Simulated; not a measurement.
# Boron, beta-Sn type under revPBE: structure, energy and stiffness, part 2 of 2

What does revPBE give for boron in the beta-Sn type structure? We relax it, solve it on a dense k-mesh, then scale the cell to 7 volumes from 88 to 112 % of the relaxed one and try a fit of the equation of state. Spin polarisation is left out. The k-meshes are 17×17×12 for the relaxation; 32×32×18 for the dense run; 22×22×12 for the volumes.

DFT, revPBE, plane waves (420 eV) with PAW, scalar-relativistic. Earlier steps stand in the parts before.

## 3. Single point on a dense mesh

input.yaml

```yaml
crystal:
  lattice:
    - [-2.7751333268, 2.9605395477, 0.8039377065]
    - [2.9605395477, -2.7751333268, 0.8039377065]
    - [2.0134845177, 2.0134845177, -0.4643658732]
  atoms:
    - { symbol: B, position: [0.0714901233, 0.9285098767, 0.0] }
    - { symbol: B, position: [0.6785098767, 0.3214901233, 0.5] }
hamiltonian:
  xc: revpbe
  pseudopotentials:
    kind: paw
    paw:
      B: "pseudopotentials/B.paw"
basis:
  ecutwfc: 420
  fft_grid_basis: typed
kpoints:
  mp_grid: { grid: [32, 32, 18], shift: [0, 0, 0] }
magnetization:
  spin_polarized: false
scf:
  occupations: { method: fermi_dirac, width: 0.1 }
output:
  write_density: true
  write_potential: true
  elf: true
  volumetric_format: npy
```

Output (excerpt; [...] marks lines left out):

```text
Warning: crystal.lattice, of which some number shows no typed digit to judge by, misses the space group found at crystal.symmetry.tolerance 1.0e-5 by more than rounding, which is why this is a warning: the operation that it misses by the most changes a squared length by the fraction [...]
Warning: RAYON_NUM_THREADS=2 ignored (pool sized by the plan → 2); use --threads N
[...]
Pseudopotentials: kind: paw
Pseudopotential: B, paw, valence charge 3, recommended cutoff 420 eV (normal), <dir>
Functional definition: revPBE
[...]
Crystal: 2 atoms, lattice volume = 19.063 Å³
Basis set: ecut = 420 eV, 379 PW (Γ)
Bands: 7, of which v1, the nominal top of the filled ones, is band 3 counted from 1 (2 counted from 0)
Symmetry: 8 space group operations
Space group: Cmcm (ITA 63), of the structure as read, at distance tolerance 2.7e-5 Å
k-points: 2730 of 18432
[...]
SCF iter   1: F=—  HF=-312.515101 eV  |F-HF|=—  |Δ(HF+E_count)|=         —  Δρ=1.16e-2  dr2=4.31e-2  ethr=1.77e-3  ⟨swp⟩=4.9  Hψ=137253  notcnv=0
[...]
SCF iter   6: F=-312.499785 eV  HF=-312.499785 eV  |F-HF|=1.95e-11  |Δ(HF+E_count)|=   4.04e-8  Δρ=1.29e-6  dr2=3.20e-10  ethr=2.45e-10  ⟨swp⟩=1.8  Hψ=64074  notcnv=0
the search or the solves at the SCF's close seem to have found levels that the self-consistency loop had missed (the run counts 1). By its estimate they hold under 1e-12 electrons; where the run keeps them, the occupations were computed again with them
[...]
SCF converged after 6 iterations
Free energy (F): -312.499785 eV
[...]
E sigma→0 (E₀):  -312.493981 eV
Entropy (-TS):   -0.011608 eV (-5.804 meV/atom)
Fermi energy:    6.442108 eV
[...]
--- Band table (eV; the first three rows and the last of 2730) ---
  k-point 0: bands = ["-9.5209", "0.4330", "1.2543", "4.2200", "9.3045", "14.4790", "17.3580"]
[...]
```

Run time: 14 s. Hardware: 2 threads of an x86-64 CPU, shared host; peak memory 0.73 GiB.

Axes a, b and c in the maps are those of this run's conventional cell (a, b, c = 1.629, 8.111, 2.885 Å).

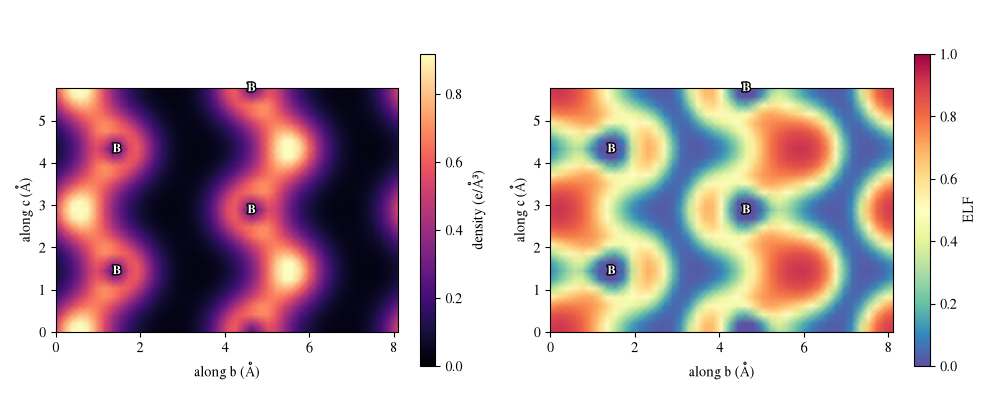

Density (left) and ELF (right) in a lattice plane of the grid's cell (edges 8.11 and 2.89 Å, at 0.500 of the third edge), which holds B. Only atoms in the plane are labelled. Both are smooth fields of the valence electrons: close to the nuclei they are not physical.

Outside the cores ELF peaks at 0.92 between the atoms, 0.9 Å from B.

## 4. Equation of state: 88 %

input.yaml

```yaml
crystal:
  lattice:
    - [-2.6593657856, 2.8370375953, 0.7704006182]
    - [2.8370375953, -2.6593657856, 0.7704006182]
    - [1.92948994, 1.92948994, -0.4449943732]
  atoms:
    - { symbol: B, position: [0.0714901233, 0.9285098767, 0.0] }
    - { symbol: B, position: [0.6785098767, 0.3214901233, 0.5] }
hamiltonian:
  xc: revpbe
  pseudopotentials:
    kind: paw
    paw:
      B: "pseudopotentials/B.paw"
basis:
  ecutwfc: 420
  fft_grid_basis: typed
kpoints:
  mp_grid: { grid: [22, 22, 12], shift: [0, 0, 0] }
magnetization:
  spin_polarized: false
scf:
  occupations: { method: fermi_dirac, width: 0.1 }
  lower_state_search: "off"
output:
  stress: true
  write_density: true
  write_potential: true
  elf: true
  volumetric_format: npy
```

Output (excerpt; [...] marks lines left out):

```text
Warning: crystal.lattice misses the space group found at crystal.symmetry.tolerance 1.0e-5 in a digit that the deck types, which is why this is a warning: making the lattice exact moves one of its numbers by a whole unit of that number's last typed decimal, or more. The operation that it [...]
Warning: RAYON_NUM_THREADS=2 ignored (pool sized by the plan → 2); use --threads N
[...]
[... 3 set-up lines as earlier in the session ...]
[...]
Crystal: 2 atoms, lattice volume = 16.775 Å³
Basis set: ecut = 420 eV, 327 PW (Γ)
Bands: 7, of which v1, the nominal top of the filled ones, is band 3 counted from 1 (2 counted from 0)
[... 1 set-up line as earlier in the session ...]
Space group: Cmcm (ITA 63), of the structure as read, at distance tolerance 2.6e-5 Å
k-points: 931 of 5808
[...]
SCF iter   1: F=—  HF=-312.350449 eV  |F-HF|=—  |Δ(HF+E_count)|=         —  Δρ=1.44e-2  dr2=6.03e-2  ethr=1.77e-3  ⟨swp⟩=4.9  Hψ=46883  notcnv=0
[...]
SCF iter   6: F=-312.327496 eV  HF=-312.327496 eV  |F-HF|=1.77e-11  |Δ(HF+E_count)|=   3.79e-8  Δρ=1.16e-6  dr2=2.02e-10  ethr=2.42e-10  ⟨swp⟩=6.2  Hψ=34869  notcnv=0
the search or the solves at the SCF's close seem to have found levels that the self-consistency loop had missed (the run counts 1). By its estimate they hold under 1e-12 electrons; where the run keeps them, the occupations were computed again with them
[...]
SCF converged after 6 iterations
Free energy (F): -312.327496 eV
[...]
E sigma→0 (E₀):  -312.322472 eV
Entropy (-TS):   -0.010048 eV (-5.024 meV/atom)
Fermi energy:    7.673727 eV
[...]
--- Stress (GPa, compression-positive) ---
       14.379813       8.582198       3.267674
        8.582198      14.379813       3.267674
        3.267674       3.267674      50.545915
  P = ⅓ Tr σ = 26.4352 GPa (264.352 kbar)
--- Band table (eV; the first three rows and the last of 931) ---
  k-point 0: bands = ["-9.2215", "1.3195", "2.0758", "5.0383", "11.3635", "16.5241", "19.6663"]
[...]
```

Wall time 5 s (2 threads of an x86-64 CPU, shared host); peak memory 0.48 GiB.

## 5. Equation of state: 92 %

Edit input.yaml of step 4 so:

```diff
@@ -2,5 +2,5 @@
   lattice:
-    - [-2.6593657856, 2.8370375953, 0.7704006182]
-    - [2.8370375953, -2.6593657856, 0.7704006182]
-    - [1.92948994, 1.92948994, -0.4449943732]
+    - [-2.6990636649, 2.8793876837, 0.7819008303]
+    - [2.8793876837, -2.6990636649, 0.7819008303]
+    - [1.9582925437, 1.9582925437, -0.4516370596]
   atoms:
```

Output (excerpt; [...] marks lines left out):

```text
Warning: crystal.lattice, of which some number shows no typed digit to judge by, misses the space group found at crystal.symmetry.tolerance 1.0e-5 by more than rounding, which is why this is a warning: the operation that it misses by the most changes a squared length by the fraction [...]
Warning: RAYON_NUM_THREADS=2 ignored (pool sized by the plan → 2); use --threads N
[...]
[... 3 set-up lines as earlier in the session ...]
[...]
Crystal: 2 atoms, lattice volume = 17.538 Å³
Basis set: ecut = 420 eV, 343 PW (Γ)
Bands: 7, of which v1, the nominal top of the filled ones, is band 3 counted from 1 (2 counted from 0)
[... 2 set-up lines as earlier in the session ...]
k-points: 931 of 5808
[...]
SCF iter   1: F=—  HF=-312.447776 eV  |F-HF|=—  |Δ(HF+E_count)|=         —  Δρ=1.33e-2  dr2=5.35e-2  ethr=1.77e-3  ⟨swp⟩=4.9  Hψ=46865  notcnv=0
[...]
SCF iter   6: F=-312.427678 eV  HF=-312.427678 eV  |F-HF|=1.80e-11  |Δ(HF+E_count)|=   4.09e-8  Δρ=1.37e-6  dr2=3.13e-10  ethr=2.69e-10  ⟨swp⟩=6.3  Hψ=34318  notcnv=0
the search or the solves at the SCF's close seem to have found levels that the self-consistency loop had missed (the run counts 1). By its estimate they hold under 1e-12 electrons; where the run keeps them, the occupations were computed again with them
[...]
SCF converged after 6 iterations
Free energy (F): -312.427678 eV
[...]
E sigma→0 (E₀):  -312.422419 eV
Entropy (-TS):   -0.010517 eV (-5.258 meV/atom)
Fermi energy:    7.234449 eV
[...]
--- Stress (GPa, compression-positive) ---
        8.711156       5.005772       1.992507
        5.005772       8.711156       1.992507
        1.992507       1.992507      30.536580
  P = ⅓ Tr σ = 15.9863 GPa (159.863 kbar)
--- Band table (eV; the first three rows and the last of 931) ---
  k-point 0: bands = ["-9.3391", "1.0042", "1.7754", "4.7457", "10.6151", "15.7905", "18.8340"]
[...]
```

It took 5.3 s on 2 threads of an x86-64 CPU, shared host; peak memory 0.48 GiB.

## 6. Equation of state: 96 %

Edit input.yaml of step 5 so:

```diff
@@ -2,5 +2,5 @@
   lattice:
-    - [-2.6990636649, 2.8793876837, 0.7819008303]
-    - [2.8793876837, -2.6990636649, 0.7819008303]
-    - [1.9582925437, 1.9582925437, -0.4516370596]
+    - [-2.7376269273, 2.9205273517, 0.7930723515]
+    - [2.9205273517, -2.7376269273, 0.7930723515]
+    - [1.9862719316, 1.9862719316, -0.4580898894]
   atoms:
```

Output (excerpt; [...] marks lines left out):

```text
Warning: crystal.lattice, of which some number shows no typed digit to judge by, misses the space group found at crystal.symmetry.tolerance 1.0e-5 by more than rounding, which is why this is a warning: the operation that it misses by the most changes a squared length by the fraction [...]
Warning: RAYON_NUM_THREADS=2 ignored (pool sized by the plan → 2); use --threads N
[...]
[... 3 set-up lines as earlier in the session ...]
[...]
Crystal: 2 atoms, lattice volume = 18.300 Å³
Basis set: ecut = 420 eV, 379 PW (Γ)
Bands: 7, of which v1, the nominal top of the filled ones, is band 3 counted from 1 (2 counted from 0)
[... 2 set-up lines as earlier in the session ...]
k-points: 931 of 5808
[...]
SCF iter   1: F=—  HF=-312.500137 eV  |F-HF|=—  |Δ(HF+E_count)|=         —  Δρ=1.24e-2  dr2=4.80e-2  ethr=1.77e-3  ⟨swp⟩=4.8  Hψ=46746  notcnv=0
[...]
SCF iter   6: F=-312.482407 eV  HF=-312.482407 eV  |F-HF|=1.59e-11  |Δ(HF+E_count)|=   4.21e-8  Δρ=1.29e-6  dr2=3.00e-10  ethr=2.66e-10  ⟨swp⟩=6.1  Hψ=33519  notcnv=0
the search or the solves at the SCF's close seem to have found levels that the self-consistency loop had missed (the run counts 1). By its estimate they hold under 1e-12 electrons; where the run keeps them, the occupations were computed again with them
[...]
SCF converged after 6 iterations
Free energy (F): -312.482407 eV
[...]
E sigma→0 (E₀):  -312.476903 eV
Entropy (-TS):   -0.011008 eV (-5.504 meV/atom)
Fermi energy:    6.827196 eV
[...]
--- Stress (GPa, compression-positive) ---
        4.073022       2.060742       0.896603
        2.060742       4.073022       0.896603
        0.896603       0.896603      13.702392
  P = ⅓ Tr σ = 7.2828 GPa (72.828 kbar)
--- Band table (eV; the first three rows and the last of 931) ---
  k-point 0: bands = ["-9.4408", "0.7088", "1.4997", "4.4736", "9.9282", "15.1090", "18.0668"]
[...]
```

Wall time 5.2 s (2 threads of an x86-64 CPU, shared host); peak memory 0.49 GiB.

## 7. Equation of state: 100 %

Edit input.yaml of step 6 so:

```diff
@@ -2,5 +2,5 @@
   lattice:
-    - [-2.7376269273, 2.9205273517, 0.7930723515]
-    - [2.9205273517, -2.7376269273, 0.7930723515]
-    - [1.9862719316, 1.9862719316, -0.4580898894]
+    - [-2.7751333268, 2.9605395477, 0.8039377065]
+    - [2.9605395477, -2.7751333268, 0.8039377065]
+    - [2.0134845177, 2.0134845177, -0.4643658732]
   atoms:
@@ -26,5 +26 @@
   stress: true
-  write_density: true
-  write_potential: true
-  elf: true
-  volumetric_format: npy
```

Output (excerpt; [...] marks lines left out):

```text
Warning: crystal.lattice, of which some number shows no typed digit to judge by, misses the space group found at crystal.symmetry.tolerance 1.0e-5 by more than rounding, which is why this is a warning: the operation that it misses by the most changes a squared length by the fraction [...]
Warning: RAYON_NUM_THREADS=2 ignored (pool sized by the plan → 2); use --threads N
[...]
[... 3 set-up lines as earlier in the session ...]
[...]
Crystal: 2 atoms, lattice volume = 19.063 Å³
Basis set: ecut = 420 eV, 379 PW (Γ)
Bands: 7, of which v1, the nominal top of the filled ones, is band 3 counted from 1 (2 counted from 0)
[... 2 set-up lines as earlier in the session ...]
k-points: 931 of 5808
[...]
SCF iter   1: F=—  HF=-312.515281 eV  |F-HF|=—  |Δ(HF+E_count)|=         —  Δρ=1.16e-2  dr2=4.40e-2  ethr=1.77e-3  ⟨swp⟩=4.9  Hψ=46763  notcnv=0
[...]
SCF iter   6: F=-312.499264 eV  HF=-312.499264 eV  |F-HF|=8.58e-11  |Δ(HF+E_count)|=   4.39e-8  Δρ=1.20e-6  dr2=2.49e-10  ethr=2.70e-10  ⟨swp⟩=2.1  Hψ=21316  notcnv=0
[...]
SCF converged after 6 iterations
Free energy (F): -312.499264 eV
[...]
E sigma→0 (E₀):  -312.493510 eV
Entropy (-TS):   -0.011508 eV (-5.754 meV/atom)
Fermi energy:    6.448500 eV
[...]
--- Stress (GPa, compression-positive) ---
        0.272378      -0.368014      -0.047442
       -0.368014       0.272378      -0.047442
       -0.047442      -0.047442      -0.496115
  P = ⅓ Tr σ = 0.0162 GPa (0.162 kbar)
```

Wall time 3.9 s (2 threads of an x86-64 CPU, shared host); peak memory 0.49 GiB.

## 8. Equation of state: 104 %

Edit input.yaml of step 7 so:

```diff
@@ -2,5 +2,5 @@
   lattice:
-    - [-2.7751333268, 2.9605395477, 0.8039377065]
-    - [2.9605395477, -2.7751333268, 0.8039377065]
-    - [2.0134845177, 2.0134845177, -0.4643658732]
+    - [-2.8116524269, 2.9994984832, 0.8145170474]
+    - [2.9994984832, -2.8116524269, 0.8145170474]
+    - [2.0399807736, 2.0399807736, -0.4704766512]
   atoms:
```

Output (excerpt; [...] marks lines left out):

```text
Warning: crystal.lattice, of which some number shows no typed digit to judge by, misses the space group found at crystal.symmetry.tolerance 1.0e-5 by more than rounding, which is why this is a warning: the operation that it misses by the most changes a squared length by the fraction [...]
Warning: RAYON_NUM_THREADS=2 ignored (pool sized by the plan → 2); use --threads N
[...]
[... 3 set-up lines as earlier in the session ...]
[...]
Crystal: 2 atoms, lattice volume = 19.825 Å³
Basis set: ecut = 420 eV, 387 PW (Γ)
Bands: 7, of which v1, the nominal top of the filled ones, is band 3 counted from 1 (2 counted from 0)
[... 2 set-up lines as earlier in the session ...]
k-points: 931 of 5808
[...]
SCF iter   1: F=—  HF=-312.499208 eV  |F-HF|=—  |Δ(HF+E_count)|=         —  Δρ=1.10e-2  dr2=4.11e-2  ethr=1.77e-3  ⟨swp⟩=4.9  Hψ=46693  notcnv=0
[...]
SCF iter   6: F=-312.484459 eV  HF=-312.484459 eV  |F-HF|=9.04e-11  |Δ(HF+E_count)|=   4.83e-8  Δρ=1.30e-6  dr2=3.29e-10  ethr=2.95e-10  ⟨swp⟩=2.1  Hψ=21427  notcnv=0
[...]
SCF converged after 6 iterations
Free energy (F): -312.484459 eV
[...]
E sigma→0 (E₀):  -312.478458 eV
Entropy (-TS):   -0.012002 eV (-6.001 meV/atom)
Fermi energy:    6.095392 eV
[...]
--- Stress (GPa, compression-positive) ---
       -2.845755      -2.370360      -0.862145
       -2.370360      -2.845755      -0.862145
       -0.862145      -0.862145     -12.493871
  P = ⅓ Tr σ = -6.0618 GPa (-60.618 kbar)
```

Run time: 4.2 s. Hardware: 2 threads of an x86-64 CPU, shared host; peak memory 0.46 GiB.

## 9. Equation of state: 108 %

Edit input.yaml of step 8 so:

```diff
@@ -2,5 +2,5 @@
   lattice:
-    - [-2.8116524269, 2.9994984832, 0.8145170474]
-    - [2.9994984832, -2.8116524269, 0.8145170474]
-    - [2.0399807736, 2.0399807736, -0.4704766512]
+    - [-2.8472467425, 3.0374708495, 0.8248284845]
+    - [3.0374708495, -2.8472467425, 0.8248284845]
+    - [2.0658060566, 2.0658060566, -0.4764326842]
   atoms:
@@ -26 +26,5 @@
   stress: true
+  write_density: true
+  write_potential: true
+  elf: true
+  volumetric_format: npy
```

Output (excerpt; [...] marks lines left out):

```text
Warning: crystal.lattice, of which some number shows no typed digit to judge by, misses the space group found at crystal.symmetry.tolerance 1.0e-5 by more than rounding, which is why this is a warning: the operation that it misses by the most changes a squared length by the fraction [...]
Warning: RAYON_NUM_THREADS=2 ignored (pool sized by the plan → 2); use --threads N
[...]
[... 3 set-up lines as earlier in the session ...]
[...]
Crystal: 2 atoms, lattice volume = 20.588 Å³
Basis set: ecut = 420 eV, 391 PW (Γ)
Bands: 7, of which v1, the nominal top of the filled ones, is band 3 counted from 1 (2 counted from 0)
[... 2 set-up lines as earlier in the session ...]
k-points: 931 of 5808
[...]
SCF iter   1: F=—  HF=-312.456788 eV  |F-HF|=—  |Δ(HF+E_count)|=         —  Δρ=1.05e-2  dr2=3.87e-2  ethr=1.77e-3  ⟨swp⟩=4.9  Hψ=46723  notcnv=0
[...]
SCF iter   6: F=-312.443143 eV  HF=-312.443143 eV  |F-HF|=1.26e-10  |Δ(HF+E_count)|=   5.33e-8  Δρ=1.35e-6  dr2=3.85e-10  ethr=3.22e-10  ⟨swp⟩=6.2  Hψ=33505  notcnv=0
[...]
SCF converged after 6 iterations
Free energy (F): -312.443143 eV
[...]
E sigma→0 (E₀):  -312.436905 eV
Entropy (-TS):   -0.012475 eV (-6.238 meV/atom)
Fermi energy:    5.765314 eV
[...]
--- Stress (GPa, compression-positive) ---
       -5.405378      -4.020293      -1.566283
       -4.020293      -5.405378      -1.566283
       -1.566283      -1.566283     -22.647367
  P = ⅓ Tr σ = -11.1527 GPa (-111.527 kbar)
--- Band table (eV; the first three rows and the last of 931) ---
  k-point 0: bands = ["-9.6699", "-0.0751", "0.7960", "3.7615", "8.1732", "13.3301", "16.0895"]
[...]
```

Run time: 6.2 s. Hardware: 2 threads of an x86-64 CPU, shared host; peak memory 0.5 GiB.

## 10. Equation of state: 112 %

Edit input.yaml of step 9 so:

```diff
@@ -2,5 +2,5 @@
   lattice:
-    - [-2.8472467425, 3.0374708495, 0.8248284845]
-    - [3.0374708495, -2.8472467425, 0.8248284845]
-    - [2.0658060566, 2.0658060566, -0.4764326842]
+    - [-2.8819726862, 3.074516828, 0.8348883599]
+    - [3.074516828, -2.8819726862, 0.8348883599]
+    - [2.0910012965, 2.0910012965, -0.4822434115]
   atoms:
@@ -26,5 +26 @@
   stress: true
-  write_density: true
-  write_potential: true
-  elf: true
-  volumetric_format: npy
```

Output (excerpt; [...] marks lines left out):

```text
Warning: crystal.lattice, of which some number shows no typed digit to judge by, misses the space group found at crystal.symmetry.tolerance 1.0e-5 by more than rounding, which is why this is a warning: the operation that it misses by the most changes a squared length by the fraction [...]
Warning: RAYON_NUM_THREADS=2 ignored (pool sized by the plan → 2); use --threads N
[...]
[... 3 set-up lines as earlier in the session ...]
[...]
Crystal: 2 atoms, lattice volume = 21.350 Å³
Basis set: ecut = 420 eV, 407 PW (Γ)
Bands: 7, of which v1, the nominal top of the filled ones, is band 3 counted from 1 (2 counted from 0)
[... 1 set-up line as earlier in the session ...]
Space group: Cmcm (ITA 63), of the structure as read, at distance tolerance 2.8e-5 Å
k-points: 931 of 5808
[...]
SCF iter   1: F=—  HF=-312.392069 eV  |F-HF|=—  |Δ(HF+E_count)|=         —  Δρ=1.00e-2  dr2=3.60e-2  ethr=1.77e-3  ⟨swp⟩=4.9  Hψ=46727  notcnv=0
[...]
SCF iter   6: F=-312.379594 eV  HF=-312.379594 eV  |F-HF|=1.71e-10  |Δ(HF+E_count)|=   5.93e-8  Δρ=1.45e-6  dr2=4.80e-10  ethr=3.66e-10  ⟨swp⟩=2.1  Hψ=21548  notcnv=0
[...]
SCF converged after 6 iterations
Free energy (F): -312.379594 eV
[...]
E sigma→0 (E₀):  -312.373136 eV
Entropy (-TS):   -0.012917 eV (-6.458 meV/atom)
Fermi energy:    5.456098 eV
[...]
--- Stress (GPa, compression-positive) ---
       -7.506404      -5.381401      -2.174592
       -5.381401      -7.506404      -2.174592
       -2.174592      -2.174592     -31.244511
  P = ⅓ Tr σ = -15.4191 GPa (-154.191 kbar)
```

Wall time 4.6 s (2 threads of an x86-64 CPU, shared host); peak memory 0.5 GiB.

## 11. The equation of state

All volumes keep the relaxed shape and fractional coordinates.

| V (Å³/atom) | E − E₀ (meV/atom) | P from the stress (GPa) | P from the fit (GPa) |
| --- | --- | --- | --- |
| 8.388 | 85.5 | 26.44 | 26.38 |
| 8.769 | 35.5 | 15.99 | 15.93 |
| 9.150 | 8.3 | 7.28 | 7.23 |
| 9.531 | 0.0 | 0.02 | -0.04 |
| 9.913 | 7.5 | -6.06 | -6.11 |
| 10.294 | 28.3 | -11.15 | -11.20 |
| 10.675 | 60.2 | -15.42 | -15.46 |

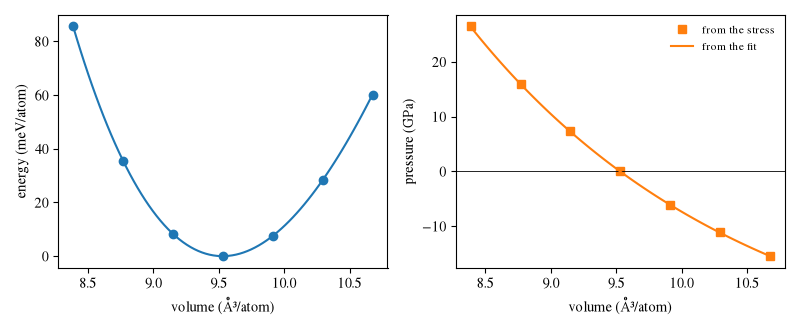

Energy and pressure against volume; the lines are the Birch-Murnaghan fit.

Fit (Birch-Murnaghan, third order): V₀ = 9.529 Å³/atom, B₀ = 166 GPa, B₀′ = 3.5, largest residual 0.01 meV/atom.

The fit is made to E(σ → 0), while the stress belongs to the free energy F; that is one source of the offset between the two pressures.

## 12. What came out

This closing draws on all 2 parts.

| quantity | value |
| --- | --- |
| space group (spins left aside) | Cmcm (No. 63) |
| conventional cell | a = 1.629 Å, b = 8.111 Å, c = 2.885 Å |
| volume | 9.531 Å³/atom |
| shortest distance | 1.629 Å |
| gap on the mesh | none (levels filled in part) |
| relative to alpha-rhombohedral (B12) | +465 meV/atom |
| highest ELF outside the cores | 0.92, 0.90 Å from the nearest atom |
| V₀, B₀, B₀′ | 9.529 Å³/atom, 166 GPa, 3.5 |

What this shows: From the guessed start the volume grew by 38.5 % in 30 steps. The cell has left its prototype: it ends as Cmcm. What follows belongs to that structure, not to the type named at the start. The mesh has less symmetry than the lattice, which may have let the distortion in. It lies 465 meV/atom above the element's reference form at the same level (alpha-rhombohedral (B12), from a run of its own). Levels at the Fermi energy are filled in part, as in a metal. B₀ comes out at 166 GPa; letting shape and positions relax at each volume could only lower it.
